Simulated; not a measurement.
# Calculations on GeH$_{5}$SO$_{2}$F

## 1. Relaxation

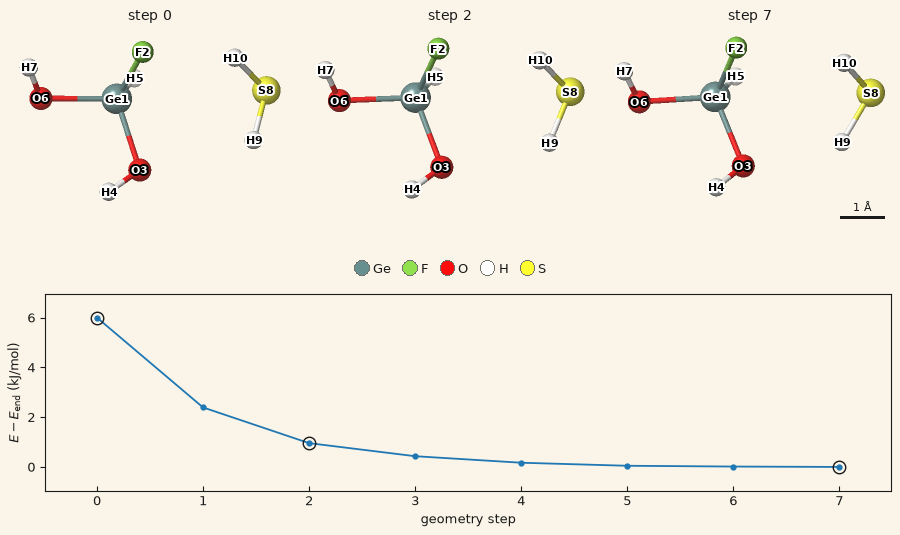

Frames of a relaxation of GeH₅SO₂F, marked on the history of the run. Style: ball-and-stick. Shown face on.

The run was meant to prepare an end point of a later path (reaction) calculation, from a guessed geometry; whether the relaxed structure still is that end point isn't judged here.

Method: RKS PBE0/def2-SVP.

Input file:
```yaml
crystal:
  periodic: [false, false, false]
  atoms:
    - { symbol: Ge, position_ang: [-0.062706, -0.111161, -0.080864] }
    - { symbol: F, position_ang: [-0.205712, -0.131335, 1.627907] }
    - { symbol: O, position_ang: [1.62649, -0.246866, -0.547972] }
    - { symbol: H, position_ang: [1.826326, -1.152535, -0.817571] }
    - { symbol: H, position_ang: [-0.738328, 1.124606, -0.648865] }
    - { symbol: O, position_ang: [-0.821652, -1.625697, -0.578732] }
    - { symbol: H, position_ang: [-1.316342, -2.042603, 0.136915] }
    - { symbol: S, position_ang: [1.512063, 2.514626, 1.514548] }
    - { symbol: H, position_ang: [2.51716, 1.653951, 1.226065] }
    - { symbol: H, position_ang: [0.8784, 1.571813, 2.296368] }
basis:
  gaussian: { orbitals: def2-SVP }
hamiltonian:
  xc: pbe0
relax:
  f_tol: 0.03
  max_steps: 50
output:
  orbitals: {}
```

Launched with:
```bash
dft run input.yaml --threads 4 --pin off --max-ram 5120MiB --backend cpu --events-out ev --progress --plain --runs-dir out
```

**Describe the path.**

The energy falls by 6.00 kJ/mol in 7 geometry steps. The largest force component goes from 1.1 to 0.019 eV/Å. The atom that moves furthest after the best rigid fit is H9 (0.41 Å). Largest moves by element: H 0.41 Å, F 0.18 Å, O 0.14 Å, S 0.12 Å, Ge 0.06 Å. Some distances before and after: Ge1–S8 3.453 → 3.585 Å, S8–H10 1.379 → 1.350 Å, Ge1–F2 1.715 → 1.743 Å. The run took 20 s on 4 threads of Arm Neoverse V1 (shared host), peak memory 0.3 GiB. From step 0 to 2: H9 moves most (0.19 Å), energy −5.04 kJ/mol. From step 2 to 7: H9 moves most (0.23 Å), energy −0.96 kJ/mol.

## 2. Relaxation

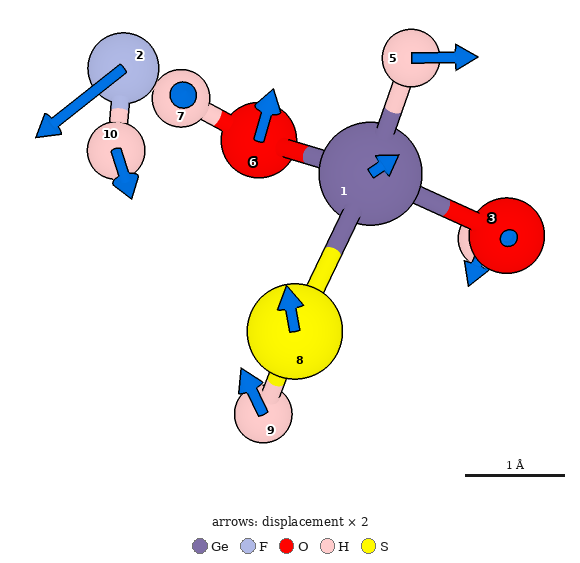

A relaxation of GeH5SO2F. The starting structure is drawn; blue arrows show the displacements, 2 times their true length. The two geometries are superimposed by the best rigid fit.

A ball-and-stick model, seen at a tilt.

The run was meant to prepare an end point of a later path (reaction) calculation, from a guessed geometry; whether the relaxed structure still is that end point isn't judged here.

Theory: RKS PBE0/def2-SVP.

Input file:
```yaml
crystal:
  periodic: [false, false, false]
  atoms:
    - { symbol: Ge, position_ang: [0.455673, 0.329985, -0.289709] }
    - { symbol: F, position_ang: [-1.189092, 0.232232, 2.083117] }
    - { symbol: O, position_ang: [1.504102, 0.03536, -1.680276] }
    - { symbol: H, position_ang: [1.761086, -0.893705, -1.706359] }
    - { symbol: H, position_ang: [-0.844305, 1.003756, -0.726134] }
    - { symbol: O, position_ang: [0.321261, -1.289977, 0.403535] }
    - { symbol: H, position_ang: [-0.297581, -1.283811, 1.14637] }
    - { symbol: S, position_ang: [1.49349, 1.750371, 1.112385] }
    - { symbol: H, position_ang: [2.521749, 0.908213, 1.359255] }
    - { symbol: H, position_ang: [-0.510682, 0.762377, 2.425617] }
basis:
  gaussian: { orbitals: def2-SVP }
hamiltonian:
  xc: pbe0
relax:
  f_tol: 0.03
  max_steps: 50
```

Run as
```bash
dft run input.yaml --threads 4 --pin off --max-ram 5120MiB --backend cpu --events-out ev --progress --plain --runs-dir out
```

Question: Atoms of which element are displaced furthest, and by how much?

Answer: Fluorine: up to 0.59 Å, against 0.35 Å for hydrogen.

Question: Describe the change and its energy.

Answer: The atom that moves furthest after the best rigid fit is F2 (0.59 Å). Largest moves by element: F 0.59 Å, H 0.35 Å, O 0.30 Å, S 0.25 Å, Ge 0.18 Å. Among the contacts that change: F2–H10 0.927 → 0.945 Å, Ge1–S8 2.250 → 2.265 Å, Ge1–O3 1.766 → 1.759 Å, O6–H7 0.967 → 0.973 Å. Bond angles that change, for instance: O3–Ge1–O6 101.6° → 105.1°, O6–Ge1–S8 111.7° → 108.3°, O3–Ge1–S8 108.8° → 111.7°. Among other motions, groups turn about Ge1–O6 by about 20°. After 11 accepted moves (12 points after the start) the energy has fallen by 12.4 kJ/mol. The largest force component goes from 0.4 to 0.018 eV/Å. The line search rejected the trial step at point 7 of the run, counted from 0. The run took 31 s on 4 threads of Arm Neoverse V1, on a shared host, peak memory 0.3 GiB.

## 3. Path

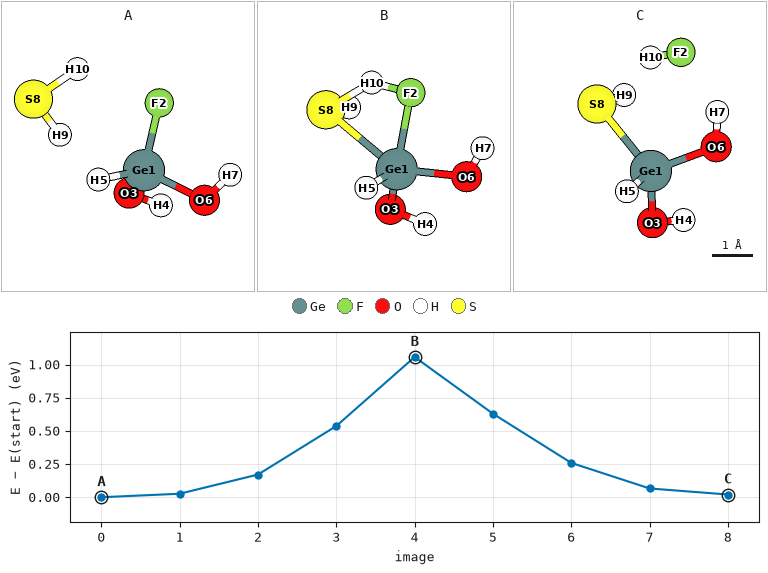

A search for the minimum-energy path of GeH5SO2F, made up at the start of GeH$_{3}$O$_{2}$F and H₂S by the nudged elastic band. Images are numbered from 0 (start) to 8 (end). Frames A to C are images 0, 4, 8. A ball-and-stick model, seen from a free direction.

Method: RKS PBE0/def2-SVP. Settings: 7 movable images; climbing image; force threshold 0.03 eV/Å; iteration limit 60; starting path through a guess of the saddle point.

Q: Read off the barrier and say what moves.

A: Forward barrier 1.06 eV, backward barrier 1.04 eV, with image 4 at the top; the reaction energy is +0.02 eV. Breaking: Ge1–F2 (1.74 → 2.04 at the top → 3.28 Å), S8–H10 (1.35 → 1.56 at the top → 2.18 Å). Forming: F2–H10 (2.51 → 1.22 at the top → 0.94 Å), Ge1–S8 (3.59 → 2.50 at the top → 2.26 Å). The band converged in 13 iterations, with a climbing image at the top. At the top, the vibrational analysis gives one imaginary mode (671i cm⁻¹), as a transition state must have.

Limits of the set-up: the start holds two separate molecules, 2.3 Å apart at their closest, whose relative position is a soft coordinate and is computed without a dispersion correction.
